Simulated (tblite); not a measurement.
Geometry relaxation, with input and output: C2H8F2Si2

C2H8F2Si2, computed with GFN2-xTB geometry optimisation, gas phase (tblite 0.8.0).

It belongs to a series of runs on one base structure; here: C replaced by Si.

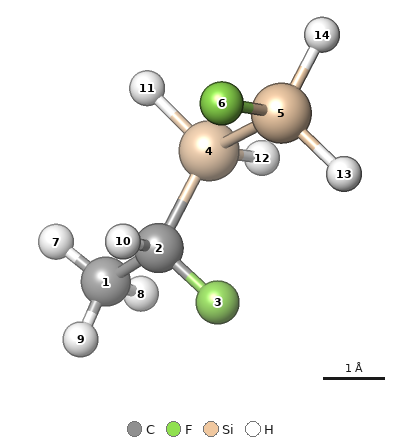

Fig. 1: The input geometry (ball-and-stick view, seen at an oblique angle; atoms are numbered from 1 in the order of the input). Bond lengths as drawn: C–C 1.51 Å, C–F 1.36 Å, C–H 1.08 to 1.10 Å, C–Si 1.86 Å, F–Si 1.61 Å, H–Si 1.49 to 1.50 Å and Si–Si 2.29 Å.

### Key numbers

- outcome: converged
- total energy: −580.6583 eV
- hardware: 1 CPU thread, shared host
- wall time: 1 s
- peak memory: 0.18 GiB

### Input
```
{"job": {"kind": "relax", "xc": "GFN2-xTB", "basis": "xTB"}, "charge": 0, "multiplicity": 1}
C     -2.233900    -0.414800    -0.191900
C     -0.844900     0.096300    -0.506500
F     -0.902300     1.449300    -0.596300
Si     0.462600    -0.311600     0.753500
Si     2.452900     0.525700    -0.011100
F      2.811400    -0.137700    -1.437400
H     -2.275300    -1.500900    -0.123800
H     -2.612700     0.013100     0.752700
H     -2.929000    -0.097600    -0.977600
H     -0.543600    -0.285200    -1.476000
H      0.547900    -1.800700     0.937200
H      0.115100     0.246400     2.100500
H      2.393500     2.005100    -0.176700
H      3.557700     0.212100     0.931100
```

The first line tells a small driver script what to run in tblite; the rest is the geometry in Å.

Launch command:
```bash
OMP_NUM_THREADS=1 python <driver script> task.json out
```

### What the program printed
```
step      E/eV     max force
  0    -580.39172    2.006
  1    -580.49871    0.919
  2    -580.53402    0.373
  3    -580.54362    0.286
  4    -580.55705    0.294
  5    -580.56538    0.338
  6    -580.57479    0.301
  7    -580.58209    0.201
  8    -580.58657    0.145
  9    -580.58853    0.088
 10    -580.58960    0.102
 11    -580.59062    0.107
 12    -580.59167    0.094
 13    -580.59265    0.090
 14    -580.59349    0.067
 15    -580.59409    0.068
 16    -580.59440    0.047
 17    -580.59459    0.037
 18    -580.59477    0.036
 19    -580.59498    0.042
 20    -580.59518    0.046
 21    -580.59535    0.038
 22    -580.59552    0.042
 23    -580.59572    0.049
 24    -580.59594    0.049
 25    -580.59615    0.036
 26    -580.59634    0.036
 27    -580.59656    0.046
 28    -580.59683    0.062
 29    -580.59709    0.050
 30    -580.59726    0.031
 31    -580.59739    0.033
 32    -580.59752    0.040
 33    -580.59766    0.044
 34    -580.59781    0.031
 35    -580.59794    0.029
 36    -580.59809    0.040
 37    -580.59832    0.069
 38    -580.59868    0.084
 39    -580.59910    0.065
 40    -580.59942    0.037
 41    -580.59962    0.029
 42    -580.59978    0.045
 43    -580.59999    0.048
 44    -580.60017    0.031
 45    -580.60030    0.034
 46    -580.60040    0.031
 47    -580.60053    0.037
 48    -580.60070    0.037
 49    -580.60089    0.030
 50    -580.60104    0.030
 51    -580.60117    0.029
 52    -580.60130    0.029
 53    -580.60146    0.033
 54    -580.60162    0.028
 55    -580.60174    0.024
 56    -580.60182    0.026
 57    -580.60189    0.027
 58    -580.60197    0.024
 59    -580.60208    0.024
 60    -580.60221    0.023
 61    -580.60234    0.025
 62    -580.60247    0.033
 63    -580.60265    0.039
 64    -580.60290    0.038
 65    -580.60322    0.063
 66    -580.60345    0.045
 67    -580.60393    0.053
 68    -580.60448    0.057
 69    -580.60534    0.071
 70    -580.60607    0.080
 71    -580.60690    0.082
 72    -580.60768    0.102
 73    -580.60862    0.109
 74    -580.60962    0.089
 75    -580.60569    0.353
 76    -580.61110    0.081
 77    -580.61179    0.069
 78    -580.61171    0.246
 79    -580.61352    0.053
 80    -580.61406    0.055
 81    -580.61425    0.228
 82    -580.61552    0.059
 83    -580.61608    0.059
 84    -580.61751    0.165
 85    -580.61829    0.054
 86    -580.61892    0.055
 87    -580.61813    0.311
 88    -580.62100    0.085
 89    -580.62196    0.042
 90    -580.61600    0.465
 91    -580.62284    0.035
 92    -580.62339    0.035
 93    -580.61911    0.442
 94    -580.62426    0.029
 95    -580.62477    0.032
 96    -580.62199    0.402
 97    -580.62563    0.038
 98    -580.62612    0.050
 99    -580.62408    0.381
100    -580.62710    0.052
101    -580.62763    0.061
102    -580.62617    0.362
103    -580.62880    0.056
104    -580.62936    0.066
105    -580.62774    0.351
106    -580.63055    0.054
107    -580.63115    0.060
108    -580.62731    0.463
109    -580.63226    0.045
110    -580.63295    0.049
111    -580.62949    0.424
112    -580.63426    0.040
113    -580.63509    0.048
114    -580.63083    0.492
115    -580.63651    0.042
116    -580.63736    0.053
117    -580.63264    0.481
118    -580.63878    0.047
119    -580.63953    0.055
120    -580.63890    0.306
121    -580.64091    0.053
122    -580.64140    0.060
123    -580.64215    0.154
124    -580.64278    0.059
125    -580.64341    0.043
126    -580.64443    0.044
127    -580.64489    0.131
128    -580.64548    0.062
129    -580.64589    0.051
130    -580.64645    0.049
131    -580.64706    0.052
132    -580.64754    0.045
133    -580.64793    0.052
134    -580.64830    0.070
135    -580.64876    0.069
136    -580.64931    0.067
137    -580.64980    0.041
138    -580.65019    0.043
139    -580.65032    0.101
140    -580.65076    0.054
141    -580.65111    0.045
142    -580.65187    0.027
143    -580.65233    0.025
144    -580.65248    0.030
145    -580.65257    0.023
146    -580.65268    0.026
147    -580.65281    0.024
148    -580.65297    0.034
149    -580.65316    0.041
150    -580.65333    0.052
151    -580.65354    0.029
152    -580.65368    0.025
153    -580.65378    0.019
154    -580.65385    0.018
155    -580.65395    0.024
156    -580.65405    0.023
157    -580.65414    0.016
158    -580.65422    0.019
159    -580.65427    0.021
160    -580.65433    0.020
161    -580.65439    0.018
162    -580.65445    0.021
163    -580.65450    0.020
164    -580.65455    0.017
165    -580.65460    0.015
166    -580.65466    0.019
167    -580.65475    0.024
168    -580.65487    0.025
169    -580.65497    0.029
170    -580.65504    0.018
171    -580.65511    0.033
172    -580.65517    0.031
173    -580.65530    0.023
174    -580.65538    0.021
175    -580.65552    0.026
176    -580.65564    0.024
177    -580.65577    0.023
178    -580.65588    0.024
179    -580.65599    0.023
180    -580.65612    0.027
181    -580.65626    0.027
182    -580.65641    0.034
183    -580.65660    0.033
184    -580.65680    0.032
185    -580.65702    0.037
186    -580.65726    0.044
187    -580.65747    0.042
188    -580.65767    0.049
189    -580.65783    0.036
190    -580.65804    0.025
191    -580.65811    0.029
192    -580.65819    0.021
193    -580.65823    0.013
194    -580.65825    0.010
195    -580.65827    0.014
196    -580.65828    0.010
197    -580.65829    0.005
```

### Trajectory as extended XYZ (Å, eV, eV/Å), 8 of the 198 frames kept, from step=0 to step=197
```
14
Properties=species:S:1:pos:R:3:forces:R:3 step=0 energy=-580.39172
C    -2.2339   -0.4148   -0.1919   -0.8490   0.1460   0.1740
C    -0.8449    0.0963   -0.5065   -0.8590  -0.9920   0.0210
F    -0.9023    1.4493   -0.5963   -0.0050   1.2320  -0.2890
Si    0.4626   -0.3116    0.7535    1.0800  -0.8180   1.4790
Si    2.4529    0.5257   -0.0111    0.2060   0.6480   0.5630
F     2.8114   -0.1377   -1.4374    0.0890   0.1280   0.1260
H    -2.2753   -1.5009   -0.1238    0.1830   0.1300   0.0100
H    -2.6127    0.0131    0.7527    0.3030  -0.2060  -0.3400
H    -2.9290   -0.0976   -0.9776    0.0690  -0.0760   0.0870
H    -0.5436   -0.2852   -1.4760    0.0470   0.0180  -0.5330
H     0.5479   -1.8007    0.9372   -0.2360   0.4550  -0.0930
H     0.1151    0.2464    2.1005   -0.0110  -0.1650  -0.5280
H     2.3935    2.0051   -0.1767    0.1950  -0.5390  -0.1840
H     3.5577    0.2121    0.9311   -0.2120   0.0380  -0.4910
14
Properties=species:S:1:pos:R:3:forces:R:3 step=28 energy=-580.59683
C    -2.2631   -0.4130   -0.1757   -0.0050  -0.0020  -0.0010
C    -0.8686    0.0709   -0.5222    0.0150   0.0140  -0.0010
F    -0.8962    1.4647   -0.6348    0.0160  -0.0040  -0.0040
Si    0.4905   -0.3523    0.7804    0.0300   0.0350  -0.0410
Si    2.4808    0.5784    0.0711    0.0170   0.0060  -0.0050
F     2.8418   -0.1115   -1.3462    0.0120   0.0000  -0.0010
H    -2.2630   -1.4968   -0.1140   -0.0090  -0.0220   0.0030
H    -2.5754   -0.0042    0.7817    0.0050   0.0000   0.0230
H    -2.9788   -0.1002   -0.9330   -0.0240   0.0040  -0.0210
H    -0.5875   -0.2822   -1.5225   -0.0220  -0.0010  -0.0010
H     0.4612   -1.8160    0.9046   -0.0050  -0.0370   0.0020
H     0.0221    0.2073    2.0519   -0.0100   0.0060   0.0380
H     2.4846    2.0010   -0.2453   -0.0070   0.0100  -0.0120
H     3.6508    0.2536    0.8819   -0.0140  -0.0100   0.0210
14
Properties=species:S:1:pos:R:3:forces:R:3 step=56 energy=-580.60182
C    -2.2837   -0.4004   -0.1357    0.0010   0.0080   0.0060
C    -0.9001    0.0613   -0.5565    0.0020   0.0010   0.0050
F    -0.9136    1.4534   -0.6883   -0.0020  -0.0020   0.0020
Si    0.5002   -0.3647    0.7005    0.0040   0.0010  -0.0070
Si    2.5041    0.5957    0.0774   -0.0020   0.0110  -0.0020
F     3.0182   -0.1462   -1.2632    0.0030  -0.0130  -0.0040
H    -2.3089   -1.4857   -0.0922    0.0170   0.0100  -0.0170
H    -2.5285   -0.0067    0.8476   -0.0030   0.0170   0.0060
H    -3.0360   -0.0553   -0.8430    0.0000  -0.0070  -0.0040
H    -0.6763   -0.3094   -1.5647    0.0010  -0.0020   0.0060
H     0.4831   -1.8328    0.7887    0.0020  -0.0170   0.0030
H     0.0416    0.1563    1.9951   -0.0100  -0.0120   0.0110
H     2.5107    2.0012   -0.3078   -0.0140  -0.0010  -0.0060
H     3.5886    0.3329    1.0201    0.0010   0.0060   0.0000
14
Properties=species:S:1:pos:R:3:forces:R:3 step=84 energy=-580.61751
C    -2.2840   -0.2901   -0.0596   -0.0010   0.0150   0.0080
C    -0.8975    0.0624   -0.5599    0.0060  -0.0140  -0.0150
F    -0.8065    1.4549   -0.6656    0.0140  -0.0250  -0.0100
Si    0.5320   -0.5337    0.5898    0.0090   0.0020  -0.0100
Si    2.4562    0.6337    0.0779    0.1360  -0.0410  -0.0730
F     3.3678   -0.3246   -0.8640   -0.0860   0.0870   0.1110
H    -2.3781   -1.3690    0.0247    0.0100   0.0100   0.0140
H    -2.4416    0.1600    0.9175   -0.0550  -0.0280   0.0020
H    -3.0455    0.0789   -0.7440   -0.0300   0.0160   0.0170
H    -0.7722   -0.3066   -1.5852    0.0230   0.0340  -0.0170
H     0.5522   -1.9926    0.4051    0.0110  -0.0130   0.0120
H     0.0739   -0.2879    1.9650    0.0060  -0.0050   0.0090
H     2.2994    1.8313   -0.7432    0.0350  -0.0400   0.0520
H     3.3432    0.8828    1.2193   -0.0800   0.0020  -0.1010
14
Properties=species:S:1:pos:R:3:forces:R:3 step=113 energy=-580.63509
C    -2.2762   -0.2099    0.0366   -0.0010   0.0030   0.0060
C    -0.9194    0.0548   -0.5854    0.0010   0.0010   0.0140
F    -0.7300    1.4405   -0.6661   -0.0240   0.0020  -0.0060
Si    0.5582   -0.6691    0.4243    0.0140   0.0020   0.0110
Si    2.4090    0.6603    0.0579    0.0400   0.0160  -0.0200
F     3.6339   -0.3488   -0.2638   -0.0240   0.0310   0.0270
H    -2.4374   -1.2818    0.1052    0.0030  -0.0010   0.0080
H    -2.3088    0.2177    1.0357   -0.0320  -0.0160   0.0080
H    -3.0771    0.2313   -0.5550    0.0230   0.0080  -0.0060
H    -0.9147   -0.2857   -1.6281    0.0150   0.0080   0.0140
H     0.6288   -2.0875    0.0386   -0.0010   0.0100  -0.0150
H     0.1422   -0.6672    1.8384   -0.0110   0.0020  -0.0300
H     2.4110    1.5552   -1.0942   -0.0080  -0.0410  -0.0100
H     2.8798    1.3899    1.2338    0.0070  -0.0230  -0.0020
14
Properties=species:S:1:pos:R:3:forces:R:3 step=141 energy=-580.65111
C    -2.2754   -0.1906    0.1026   -0.0030   0.0040  -0.0070
C    -0.9368    0.0986   -0.5480   -0.0050  -0.0030  -0.0040
F    -0.7338    1.4849   -0.5570   -0.0140  -0.0040   0.0040
Si    0.5793   -0.7198    0.3172   -0.0100   0.0050   0.0120
Si    2.4044    0.6617    0.0268   -0.0220   0.0010  -0.0180
F     3.6842   -0.2439    0.4258    0.0130   0.0050   0.0140
H    -2.4581   -1.2612    0.0825    0.0000   0.0020   0.0020
H    -2.2797    0.1479    1.1361    0.0330  -0.0030  -0.0100
H    -3.0794    0.3178   -0.4274   -0.0080  -0.0090   0.0000
H    -0.9788   -0.1820   -1.6070   -0.0070   0.0400  -0.0190
H     0.6577   -2.0600   -0.2873    0.0040  -0.0200   0.0300
H     0.1912   -0.9298    1.7220    0.0080  -0.0110  -0.0070
H     2.7177    1.0729   -1.3389   -0.0020  -0.0010   0.0040
H     2.5068    1.8029    0.9306    0.0130  -0.0060  -0.0030
14
Properties=species:S:1:pos:R:3:forces:R:3 step=169 energy=-580.65497
C    -2.2800   -0.2247    0.0762    0.0040   0.0040  -0.0030
C    -0.9349    0.1500   -0.5128    0.0130   0.0050  -0.0070
F    -0.7618    1.5340   -0.3844   -0.0050   0.0080   0.0030
Si    0.5712   -0.7102    0.3275    0.0140   0.0040  -0.0070
Si    2.4151    0.6345   -0.0153   -0.0060  -0.0120   0.0040
F     3.6575   -0.1603    0.6489    0.0070  -0.0150   0.0030
H    -2.4211   -1.2984   -0.0067   -0.0080   0.0010  -0.0030
H    -2.3172    0.0563    1.1259    0.0030  -0.0140   0.0030
H    -3.0898    0.2835   -0.4445   -0.0090  -0.0030  -0.0020
H    -0.9401   -0.0246   -1.5951   -0.0130  -0.0040  -0.0090
H     0.6073   -2.0595   -0.2624    0.0020   0.0010   0.0010
H     0.2015   -0.9098    1.7373    0.0010   0.0080   0.0150
H     2.8532    0.8142   -1.3972   -0.0070  -0.0070  -0.0140
H     2.4384    1.9144    0.6804    0.0030   0.0240   0.0160
14
Properties=species:S:1:pos:R:3:forces:R:3 step=197 energy=-580.65829
C    -2.2915   -0.2764    0.0105   -0.0010   0.0000   0.0000
C    -0.9332    0.1731   -0.4896    0.0010   0.0000   0.0000
F    -0.8252    1.5578   -0.3117    0.0000   0.0020   0.0010
Si    0.5588   -0.6389    0.4192    0.0030   0.0000  -0.0010
Si    2.4377    0.6208   -0.0339   -0.0050  -0.0020  -0.0010
F     3.6789   -0.2497    0.5301    0.0040  -0.0030   0.0020
H    -2.4007   -1.3437   -0.1588    0.0010  -0.0010  -0.0010
H    -2.3839   -0.0785    1.0755    0.0000   0.0030   0.0010
H    -3.0911    0.2493   -0.5089   -0.0010  -0.0020   0.0000
H    -0.8741    0.0312   -1.5755    0.0000   0.0000  -0.0020
H     0.5687   -2.0350   -0.0499    0.0000   0.0000  -0.0010
H     0.1893   -0.6954    1.8424    0.0000   0.0010   0.0000
H     2.7833    0.7959   -1.4430   -0.0010   0.0000  -0.0020
H     2.5824    1.8890    0.6713   -0.0010   0.0010   0.0020
```

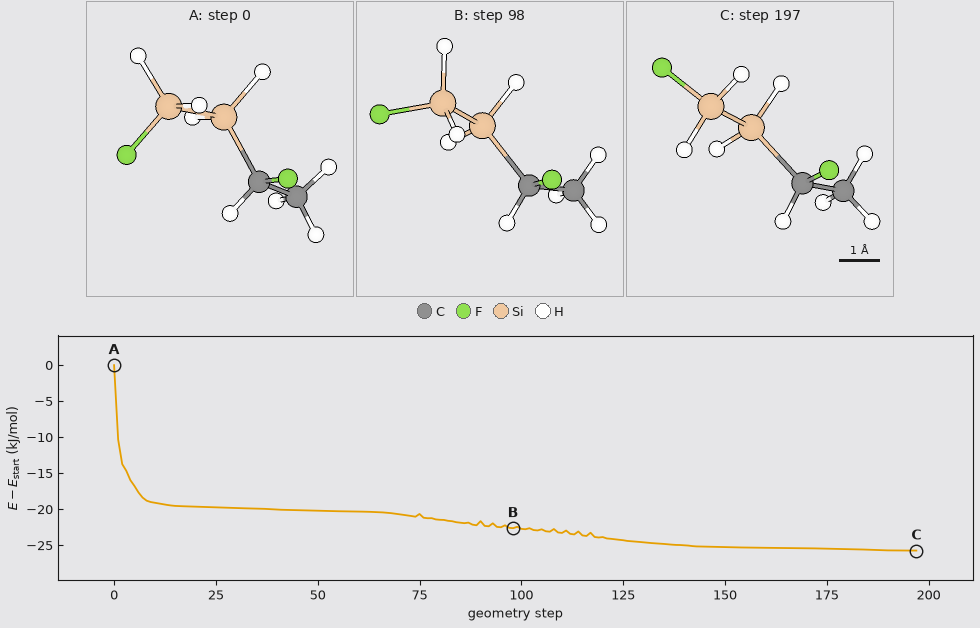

Fig. 2: Frames of the relaxation (ball-and-stick view, seen at a tilt) above the curves, on which the letters mark them (steps are counted from 0).

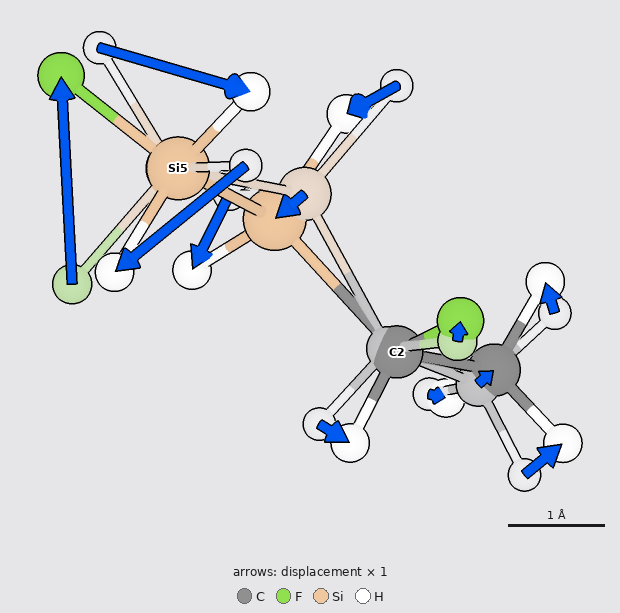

Fig. 3: Start (faint) and end (solid) with the displacements as blue arrows, at true length (ball-and-stick view, seen at a tilt). The two geometries are laid on each other by the best rigid fit. After 197 geometry steps the energy has fallen by 25.7 kJ/mol. The largest force component goes from 1.5 to 0.005 eV/Å. The largest move after the best rigid fit is that of F6, 2.23 Å. By element the largest moves are F 2.23 Å, H 2.00 Å, Si 0.43 Å, C 0.23 Å. Distances before and after: C2–Si4 1.861 → 1.926 Å, C2–F3 1.357 → 1.400 Å, Si4–H11 1.503 → 1.473 Å, Si5–H13 1.490 → 1.461 Å. Among the angles that change: F6–Si5–H13 108.6° → 102.7°, C2–Si4–H12 111.3° → 106.1°, Si4–Si5–H13 111.4° → 116.6°. (Atoms are counted from 1 in the order of the input.)

Hardware used: one thread of Arm Neoverse V2. The machine was shared with other jobs.
